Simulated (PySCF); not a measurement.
# C₂H₄N₂Si: core binding energies at several levels of theory

How much do the core binding energies of C₂H₄N₂Si (`C=N[SiH2]C#N`) depend on the level of theory, and what does each level cost?

Programs: PySCF 2.14.0, with density-fitted response routines of our own. Each step states its level of theory. These are calculated values for one molecule in the gas phase, unless marked as measured. Atoms count from 0, in the outputs and in this text.

**1. The molecule as given**

9 atoms, charge 0, multiplicity 1; geometry from: PBE0-D3(BJ)/def2-SVP.

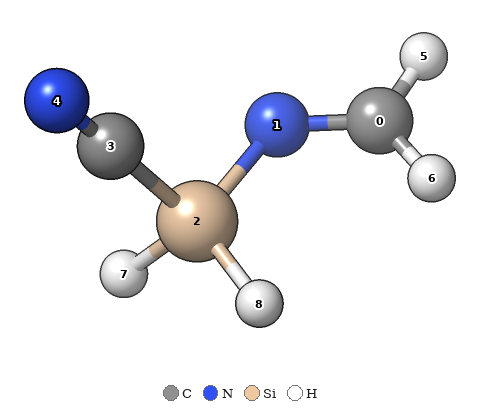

The starting geometry (carbon grey, nitrogen blue, silicon light orange, hydrogen white), atoms numbered; sticks join atoms by distance.

**2. Core-electron binding energies: SCAN, X2C**

What the job is given:

```
{"job": {"kind": "xps"}, "charge": 0, "multiplicity": 1}
C     -1.847443    -0.214560    -0.408973
N     -0.663320     0.035104    -0.769629
Si     0.531772     0.855109     0.202324
C      1.917251    -0.354412     0.475636
N      2.782965    -1.101637     0.666613
H     -2.537541    -0.740575    -1.093887
H     -2.278927     0.058181     0.578414
H      1.086990     2.002683    -0.557028
H      0.049496     1.276301     1.553893
```

Level: delta-SCF UKS SCAN, pcX-2 on the ionised atom, pcseg-1 elsewhere, spin-free X2C.

Launch:

```
$ OMP_NUM_THREADS=1 python probes_run.py task.json out
```

This one command runs all jobs of the session in turn.

Log:

```text
ground state, core basis on atom 0 (C), 125 functions
  cycle   1  E = -478.04372581  |g| = 4.80e-01
  cycle   2  E = -477.80972862  |g| = 1.07e+00
  cycle   3  E = -478.08971608  |g| = 2.11e-01
  cycle   4  E = -478.09813860  |g| = 9.90e-02
  cycle   5  E = -478.10004777  |g| = 3.99e-02
  cycle   6  E = -478.10044232  |g| = 7.92e-03
  cycle   7  E = -478.10045834  |g| = 2.27e-03
  cycle   8  E = -478.10045856  |g| = 5.66e-04
  cycle   9  E = -478.10045857  |g| = 1.08e-04
  E(ground) = -478.14040709 Eh
hole in C 1s of atom 0
  cycle   1  E = -466.76807250  |g| = 1.49e+00
  cycle   2  E = -464.31109131  |g| = 2.27e+00
  cycle   3  E = -464.86074667  |g| = 1.78e+00
  cycle   4  E = -467.26170805  |g| = 4.01e-01
  cycle   5  E = -467.23705780  |g| = 4.66e-01
  cycle   6  E = -467.32722005  |g| = 1.46e-01
  cycle   7  E = -467.33559460  |g| = 6.14e-02
  cycle   8  E = -467.33746499  |g| = 1.39e-02
  cycle   9  E = -467.33768528  |g| = 7.74e-03
  cycle  10  E = -467.33781896  |g| = 5.94e-03
  cycle  11  E = -467.33791197  |g| = 3.46e-03
  cycle  12  E = -467.33796218  |g| = 1.50e-03
  cycle  13  E = -467.33796472  |g| = 7.09e-04
  cycle  14  E = -467.33796661  |g| = 2.54e-04
  E(ion) = -467.37622151 Eh   <S^2> = 0.8454   hole on atom = 1.000   binding energy = 292.908 eV
ground state, core basis on atom 1 (N), 125 functions
  cycle   1  E = -478.11364280  |g| = 7.51e-02
  cycle   2  E = -478.11328914  |g| = 4.62e-02
  cycle   3  E = -478.11287135  |g| = 6.25e-02
  cycle   4  E = -478.11376651  |g| = 5.26e-03
  cycle   5  E = -478.11377452  |g| = 1.13e-03
  cycle   6  E = -478.11377522  |g| = 4.83e-04
  E(ground) = -478.15251237 Eh
hole in N 1s of atom 1
  cycle   1  E = -462.50805113  |g| = 1.86e+00
  cycle   2  E = -459.44546068  |g| = 2.59e+00
  cycle   3  E = -460.33161442  |g| = 1.89e+00
  cycle   4  E = -463.17897846  |g| = 2.95e-01
  cycle   5  E = -463.15507883  |g| = 3.73e-01
  cycle   6  E = -463.21937719  |g| = 8.38e-02
  cycle   7  E = -463.22261842  |g| = 1.95e-02
  cycle   8  E = -463.22283889  |g| = 9.60e-03
  cycle   9  E = -463.22288858  |g| = 4.82e-03
  cycle  10  E = -463.22290432  |g| = 1.82e-03
  cycle  11  E = -463.22290932  |g| = 6.39e-04
  cycle  12  E = -463.22291028  |g| = 1.69e-04
  E(ion) = -463.26055154 Eh   <S^2> = 0.7853   hole on atom = 1.000   binding energy = 405.231 eV
ground state, core basis on atom 2 (Si), 136 functions
  cycle   1  E = -478.19684798  |g| = 2.88e-01
  cycle   2  E = -478.19646137  |g| = 6.06e-02
  cycle   3  E = -478.19252818  |g| = 1.39e-01
  cycle   4  E = -478.19696659  |g| = 2.76e-02
  cycle   5  E = -478.19710912  |g| = 6.94e-03
  cycle   6  E = -478.19712162  |g| = 1.68e-03
  cycle   7  E = -478.19712016  |g| = 2.40e-04
  E(ground) = -478.19578851 Eh
hole in Si 1s of atom 2
  cycle   1  E = -409.21992452  |g| = 4.35e+00
  cycle   2  E = -408.69026788  |g| = 2.44e+00
  cycle   3  E = -408.64904567  |g| = 1.71e+00
  cycle   4  E = -409.95585743  |g| = 8.20e-01
  cycle   5  E = -410.21252462  |g| = 3.45e-01
  cycle   6  E = -410.26771817  |g| = 1.05e-01
  cycle   7  E = -410.27295699  |g| = 4.27e-02
  cycle   8  E = -410.27362399  |g| = 2.39e-02
  cycle   9  E = -410.27389412  |g| = 4.84e-03
  cycle  10  E = -410.27390825  |g| = 1.40e-03
  cycle  11  E = -410.27390840  |g| = 2.63e-04
  E(ion) = -410.28029362 Eh   <S^2> = 0.7523   hole on atom = 1.000   binding energy = 1848.075 eV
hole in Si 2p of atom 2
  cycle   1  E = -473.88241590  |g| = 1.24e+00
  cycle   2  E = -473.33344813  |g| = 1.43e+00
  cycle   3  E = -473.77112117  |g| = 9.35e-01
  cycle   4  E = -474.17101162  |g| = 2.70e-01
  cycle   5  E = -474.19742722  |g| = 1.14e-01
  cycle   6  E = -474.20403775  |g| = 3.40e-02
  cycle   7  E = -474.20461561  |g| = 1.36e-02
  cycle   8  E = -474.20468527  |g| = 6.82e-03
  cycle   9  E = -474.20470647  |g| = 1.60e-03
  cycle  10  E = -474.20470766  |g| = 2.52e-04
  E(ion) = -474.21433194 Eh   <S^2> = 0.7520   hole on atom = 1.003   binding energy = 108.341 eV
  2p3/2 = 108.159 eV   2p1/2 = 108.784 eV
ground state, core basis on atom 3 (C), 125 functions
  cycle   1  E = -478.10215228  |g| = 6.20e-02
  cycle   2  E = -478.10200881  |g| = 3.82e-02
  cycle   3  E = -478.10154344  |g| = 5.91e-02
  cycle   4  E = -478.10230469  |g| = 1.19e-02
  cycle   5  E = -478.10234174  |g| = 3.27e-03
  cycle   6  E = -478.10234564  |g| = 9.43e-04
  cycle   7  E = -478.10234569  |g| = 1.61e-04
  E(ground) = -478.14452755 Eh
hole in C 1s of atom 3
  cycle   1  E = -466.82945289  |g| = 1.50e+00
  cycle   2  E = -461.33555109  |g| = 2.80e+00
  cycle   3  E = -462.33528775  |g| = 2.13e+00
  cycle   4  E = -467.14742315  |g| = 7.35e-01
  cycle   5  E = -466.60015923  |g| = 1.03e+00
  cycle   6  E = -467.34939268  |g| = 2.48e-01
  cycle   7  E = -467.35813263  |g| = 1.88e-01
  cycle   8  E = -467.37698802  |g| = 3.47e-02
  cycle   9  E = -467.37767022  |g| = 1.22e-02
  cycle  10  E = -467.37781680  |g| = 6.29e-03
  cycle  11  E = -467.37791321  |g| = 3.44e-03
  cycle  12  E = -467.37795569  |g| = 2.00e-03
  cycle  13  E = -467.37796340  |g| = 8.50e-04
  cycle  14  E = -467.37796508  |g| = 2.44e-04
  E(ion) = -467.41775550 Eh   <S^2> = 0.8257   hole on atom = 1.000   binding energy = 291.890 eV
ground state, core basis on atom 4 (N), 125 functions
  cycle   1  E = -478.11189435  |g| = 7.51e-02
  cycle   2  E = -478.11077161  |g| = 7.57e-02
  cycle   3  E = -478.11041608  |g| = 8.51e-02
  cycle   4  E = -478.11202848  |g| = 3.63e-03
  cycle   5  E = -478.11203350  |g| = 9.31e-04
  cycle   6  E = -478.11203467  |g| = 5.20e-04
  cycle   7  E = -478.11203269  |g| = 6.08e-05
  E(ground) = -478.15101738 Eh
hole in N 1s of atom 4
  cycle   1  E = -462.51072010  |g| = 1.84e+00
  cycle   2  E = -458.24544162  |g| = 2.87e+00
  cycle   3  E = -459.39572548  |g| = 1.84e+00
  cycle   4  E = -462.99233666  |g| = 6.01e-01
  cycle   5  E = -463.13870117  |g| = 3.78e-01
  cycle   6  E = -463.20295819  |g| = 1.57e-01
  cycle   7  E = -463.21157580  |g| = 7.98e-02
  cycle   8  E = -463.21470752  |g| = 1.67e-02
  cycle   9  E = -463.21488055  |g| = 1.76e-02
  cycle  10  E = -463.21509288  |g| = 6.54e-03
  cycle  11  E = -463.21516749  |g| = 2.97e-03
  cycle  12  E = -463.21518186  |g| = 9.14e-04
  cycle  13  E = -463.21518342  |g| = 2.71e-04
  E(ion) = -463.25340645 Eh   <S^2> = 0.8265   hole on atom = 1.000   binding energy = 405.385 eV
```

Run time: 37 s. Hardware: 1 thread of Arm Neoverse N1, shared host; peak memory 0.41 GiB.

Binding energies by hole, beside the orbital energy of the ground state; the difference holds orbital relaxation and, for a density functional, its self-interaction error:

```csv
hole,stands for,environment,ΔSCF (eV; 2p as the shell's mean),−ε (eV),⟨S²⟩
C1s on C0,C0,C=N carbon,292.91,276.0,0.845
N1s on N1,N1,imine nitrogen,405.23,386.5,0.785
Si1s on Si2,Si2,"silicon bonded to C, N, 2 H",1848.07,1794.8,0.752
Si2p on Si2,Si2,"silicon bonded to C, N, 2 H",108.37,97.5,0.752
C1s on C3,C3,nitrile carbon,291.89,274.4,0.826
N1s on N4,N4,nitrile nitrogen,405.38,386.3,0.826
```

With the spin-orbit splitting: Si2 2p3/2 108.16, 2p1/2 108.78 eV. The table gives each 2p level as the mean over the whole 2p shell (two parts 2p3/2, one part 2p1/2), which differs a little from the single hole in the log.

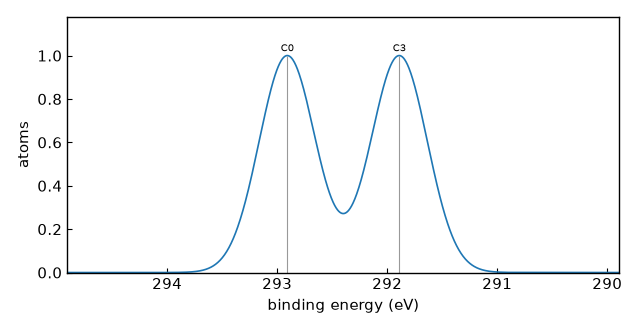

The C1s photoelectron lines, weighted by the number of atoms. Lines are broadened to a width of 0.60 eV (Gaussian).

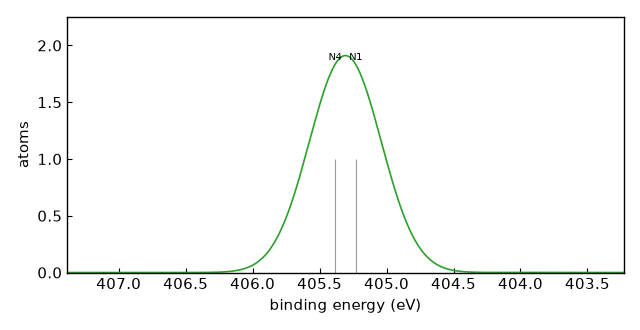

The N1s photoelectron lines, weighted by the number of atoms. Lines are broadened to a width of 0.60 eV (Gaussian).

**3. X-ray photoelectron lines: B3LYP, X2C**

Settings changed since step 2:

```diff
@@ -1,2 +1,2 @@
-{"job": {"kind": "xps"}, "charge": 0, "multiplicity": 1}
+{"job": {"kind": "xps", "xc": "B3LYP"}, "charge": 0, "multiplicity": 1}
 C     -1.847443    -0.214560    -0.408973
```

Method: delta-SCF UKS B3LYP, pcX-2 on the ionised atom, pcseg-1 elsewhere, spin-free X2C.

Log:

```text
ground state, core basis on atom 0 (C), 125 functions
  cycle   1  E = -478.17727299  |g| = 4.53e-01
  cycle   2  E = -478.00602970  |g| = 9.76e-01
  cycle   3  E = -478.22612570  |g| = 1.23e-01
  cycle   4  E = -478.22833627  |g| = 7.49e-02
  cycle   5  E = -478.22944672  |g| = 2.38e-02
  cycle   6  E = -478.22958464  |g| = 3.11e-03
  cycle   7  E = -478.22958785  |g| = 8.55e-04
  cycle   8  E = -478.22958692  |g| = 1.40e-04
  E(ground) = -478.22943733 Eh
hole in C 1s of atom 0
  cycle   1  E = -466.90161518  |g| = 1.50e+00
  cycle   2  E = -464.80525695  |g| = 2.17e+00
  cycle   3  E = -467.02000333  |g| = 8.82e-01
  cycle   4  E = -467.33771611  |g| = 5.19e-01
  cycle   5  E = -467.42655934  |g| = 2.64e-01
  cycle   6  E = -467.45120735  |g| = 1.37e-01
  cycle   7  E = -467.45914614  |g| = 1.85e-02
  cycle   8  E = -467.45934420  |g| = 8.16e-03
  cycle   9  E = -467.45940992  |g| = 3.05e-03
  cycle  10  E = -467.45943586  |g| = 1.77e-03
  cycle  11  E = -467.45944768  |g| = 7.67e-04
  cycle  12  E = -467.45944957  |g| = 2.17e-04
  E(ion) = -467.45934419 Eh   <S^2> = 0.7825   hole on atom = 1.000   binding energy = 293.069 eV
ground state, core basis on atom 1 (N), 125 functions
  cycle   1  E = -478.24111490  |g| = 5.65e-02
  cycle   2  E = -478.24062388  |g| = 5.46e-02
  cycle   3  E = -478.24099661  |g| = 3.54e-02
  cycle   4  E = -478.24125442  |g| = 7.17e-03
  cycle   5  E = -478.24126577  |g| = 1.45e-03
  cycle   6  E = -478.24126669  |g| = 1.87e-04
  E(ground) = -478.24110940 Eh
hole in N 1s of atom 1
  cycle   1  E = -462.64516707  |g| = 1.87e+00
  cycle   2  E = -459.81609076  |g| = 2.55e+00
  cycle   3  E = -462.46246377  |g| = 1.32e+00
  cycle   4  E = -463.23975919  |g| = 5.03e-01
  cycle   5  E = -463.30659185  |g| = 3.07e-01
  cycle   6  E = -463.34921989  |g| = 8.12e-02
  cycle   7  E = -463.35183930  |g| = 2.18e-02
  cycle   8  E = -463.35206108  |g| = 4.17e-03
  cycle   9  E = -463.35207507  |g| = 1.45e-03
  cycle  10  E = -463.35207914  |g| = 5.94e-04
  cycle  11  E = -463.35207930  |g| = 2.43e-04
  E(ion) = -463.35197075 Eh   <S^2> = 0.7671   hole on atom = 1.000   binding energy = 405.154 eV
ground state, core basis on atom 2 (Si), 136 functions
  cycle   1  E = -478.29819703  |g| = 1.67e-01
  cycle   2  E = -478.29798988  |g| = 5.93e-02
  cycle   3  E = -478.29725922  |g| = 7.75e-02
  cycle   4  E = -478.29846917  |g| = 2.21e-02
  cycle   5  E = -478.29855719  |g| = 7.11e-03
  cycle   6  E = -478.29856910  |g| = 1.16e-03
  cycle   7  E = -478.29856790  |g| = 1.27e-04
  E(ground) = -478.29858443 Eh
hole in Si 1s of atom 2
  cycle   1  E = -409.35888559  |g| = 4.39e+00
  cycle   2  E = -409.35777586  |g| = 2.18e+00
  cycle   3  E = -409.58012360  |g| = 1.30e+00
  cycle   4  E = -410.20371878  |g| = 7.08e-01
  cycle   5  E = -410.40856791  |g| = 2.12e-01
  cycle   6  E = -410.42950194  |g| = 5.06e-02
  cycle   7  E = -410.43070980  |g| = 1.74e-02
  cycle   8  E = -410.43083872  |g| = 8.06e-03
  cycle   9  E = -410.43086704  |g| = 1.43e-03
  cycle  10  E = -410.43086809  |g| = 2.87e-04
  E(ion) = -410.43084949 Eh   <S^2> = 0.7518   hole on atom = 1.000   binding energy = 1846.775 eV
hole in Si 2p of atom 2
  cycle   1  E = -473.98887219  |g| = 1.23e+00
  cycle   2  E = -473.75276290  |g| = 1.21e+00
  cycle   3  E = -474.08778446  |g| = 6.99e-01
  cycle   4  E = -474.29759142  |g| = 1.92e-01
  cycle   5  E = -474.31169973  |g| = 6.73e-02
  cycle   6  E = -474.31392334  |g| = 1.60e-02
  cycle   7  E = -474.31405731  |g| = 4.89e-03
  cycle   8  E = -474.31406729  |g| = 1.77e-03
  cycle   9  E = -474.31406888  |g| = 5.40e-04
  cycle  10  E = -474.31406883  |g| = 1.56e-04
  E(ion) = -474.31409206 Eh   <S^2> = 0.7521   hole on atom = 1.002   binding energy = 108.424 eV
  2p3/2 = 108.184 eV   2p1/2 = 108.805 eV
ground state, core basis on atom 3 (C), 125 functions
  cycle   1  E = -478.23180272  |g| = 4.90e-02
  cycle   2  E = -478.23115834  |g| = 6.12e-02
  cycle   3  E = -478.23172580  |g| = 3.54e-02
  cycle   4  E = -478.23198642  |g| = 6.50e-03
  cycle   5  E = -478.23199675  |g| = 2.33e-03
  cycle   6  E = -478.23199839  |g| = 3.48e-04
  E(ground) = -478.23185576 Eh
hole in C 1s of atom 3
  cycle   1  E = -466.96157514  |g| = 1.50e+00
  cycle   2  E = -464.68706742  |g| = 2.25e+00
  cycle   3  E = -467.18162399  |g| = 7.54e-01
  cycle   4  E = -467.35766372  |g| = 5.82e-01
  cycle   5  E = -467.47884287  |g| = 2.11e-01
  cycle   6  E = -467.49634726  |g| = 7.35e-02
  cycle   7  E = -467.49865044  |g| = 3.04e-02
  cycle   8  E = -467.49905620  |g| = 8.67e-03
  cycle   9  E = -467.49913740  |g| = 3.38e-03
  cycle  10  E = -467.49917669  |g| = 1.85e-03
  cycle  11  E = -467.49919082  |g| = 4.85e-04
  E(ion) = -467.49905838 Eh   <S^2> = 0.7826   hole on atom = 1.000   binding energy = 292.054 eV
ground state, core basis on atom 4 (N), 125 functions
  cycle   1  E = -478.23930840  |g| = 6.15e-02
  cycle   2  E = -478.23774650  |g| = 9.25e-02
  cycle   3  E = -478.23928189  |g| = 3.63e-02
  cycle   4  E = -478.23956013  |g| = 4.60e-03
  cycle   5  E = -478.23956508  |g| = 6.90e-04
  cycle   6  E = -478.23956364  |g| = 1.21e-04
  E(ground) = -478.23957824 Eh
hole in N 1s of atom 4
  cycle   1  E = -462.64592557  |g| = 1.85e+00
  cycle   2  E = -459.79591894  |g| = 2.67e+00
  cycle   3  E = -462.94003200  |g| = 8.35e-01
  cycle   4  E = -463.18220690  |g| = 6.02e-01
  cycle   5  E = -463.31759102  |g| = 2.21e-01
  cycle   6  E = -463.33617102  |g| = 6.60e-02
  cycle   7  E = -463.33793377  |g| = 2.02e-02
  cycle   8  E = -463.33815992  |g| = 8.11e-03
  cycle   9  E = -463.33820426  |g| = 3.61e-03
  cycle  10  E = -463.33821913  |g| = 1.50e-03
  cycle  11  E = -463.33822438  |g| = 7.13e-04
  cycle  12  E = -463.33822569  |g| = 1.70e-04
  E(ion) = -463.33821330 Eh   <S^2> = 0.7802   hole on atom = 1.000   binding energy = 405.487 eV
```

Wall time 44 s (1 thread of Arm Neoverse N1, shared host); peak memory 0.49 GiB.

The holes in one table. −ε is the ground-state orbital energy:

```csv
hole,stands for,environment,ΔSCF (eV; 2p as the shell's mean),−ε (eV),⟨S²⟩
C1s on C0,C0,C=N carbon,293.07,279.3,0.782
N1s on N1,N1,imine nitrogen,405.15,390.2,0.767
Si1s on Si2,Si2,"silicon bonded to C, N, 2 H",1846.78,1804.3,0.752
Si2p on Si2,Si2,"silicon bonded to C, N, 2 H",108.39,100.1,0.752
C1s on C3,C3,nitrile carbon,292.05,277.8,0.783
N1s on N4,N4,nitrile nitrogen,405.49,390.2,0.780
```

With the spin-orbit splitting: Si2 2p3/2 108.18, 2p1/2 108.80 eV. The table gives each 2p level as the mean over the whole 2p shell (two parts 2p3/2, one part 2p1/2), which differs a little from the single hole in the log.

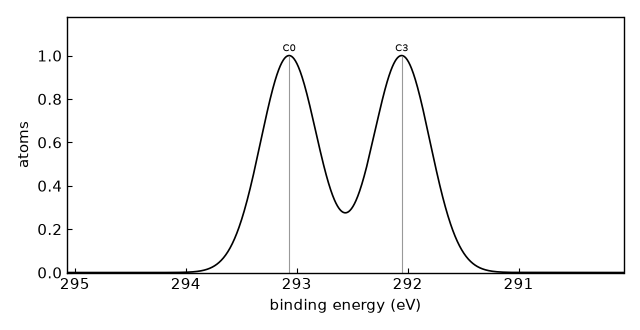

The C1s photoelectron lines, weighted by the number of atoms. Lines are broadened to a width of 0.60 eV (Gaussian).

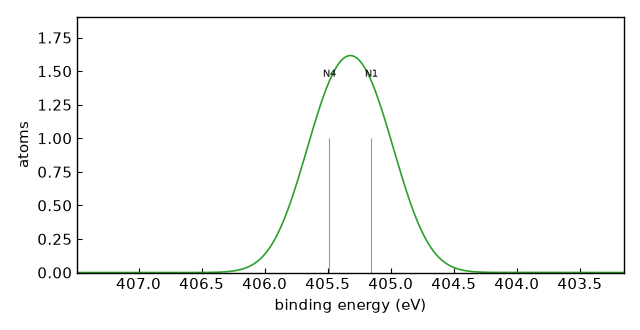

The N1s photoelectron lines, weighted by the number of atoms. Lines are broadened to a width of 0.60 eV (Gaussian).

(Part 1 of 4 ends here.)
